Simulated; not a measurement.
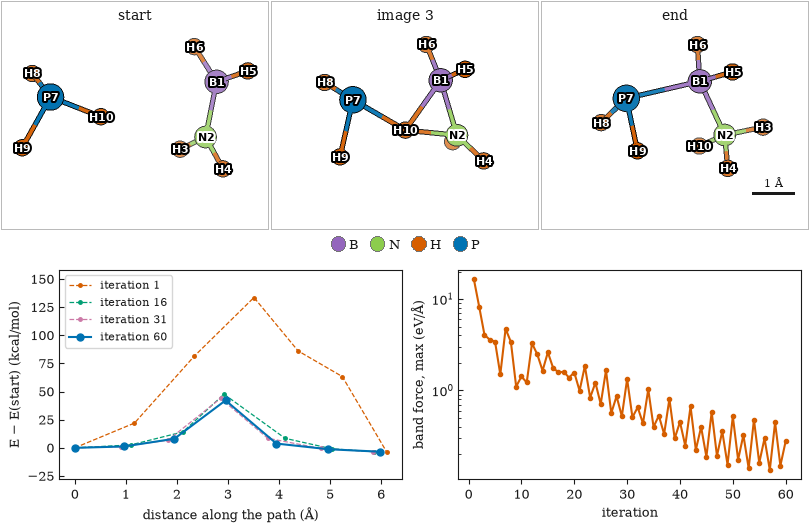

A search for the minimum-energy path of BPNH$_{7}$, made up at the start of BNH4 and PH3 by the nudged elastic band. Images are numbered from 0 (start) to 6 (end). The plot follows the band through its iterations. Style: ball-and-stick. Shown at a tilt.

All numbers below come from RKS PBE0/6-31G* in the program. Settings: 5 movable images; climbing image from the first iteration; force threshold 0.05 eV/Å; iteration limit 60; optimiser L-BFGS; starting path through a guess of the saddle point.

> Judge this run.

The result isn't final. The band hadn't converged when the run stopped after 60 iterations. The largest component of the band force went from 16 to 0.28 eV/Å. The barrier read from it is provisional, though the highest image hardly moved in the last two iterations. The first iteration put the highest image at 133.6 kcal/mol. Forward barrier 42.2 kcal/mol, backward barrier 45.6 kcal/mol, with image 3 at the top; the reaction energy is −3.4 kcal/mol.

Limits of the set-up: the start holds two separate molecules, 3.0 Å apart at their closest, whose relative position is a soft coordinate and is computed without a dispersion correction.

The run took 5.6 min on 1 thread of Intel(R) Xeon(R) 6975P-C (Granite Rapids), with other jobs on the host, peak memory 0.14 GiB.
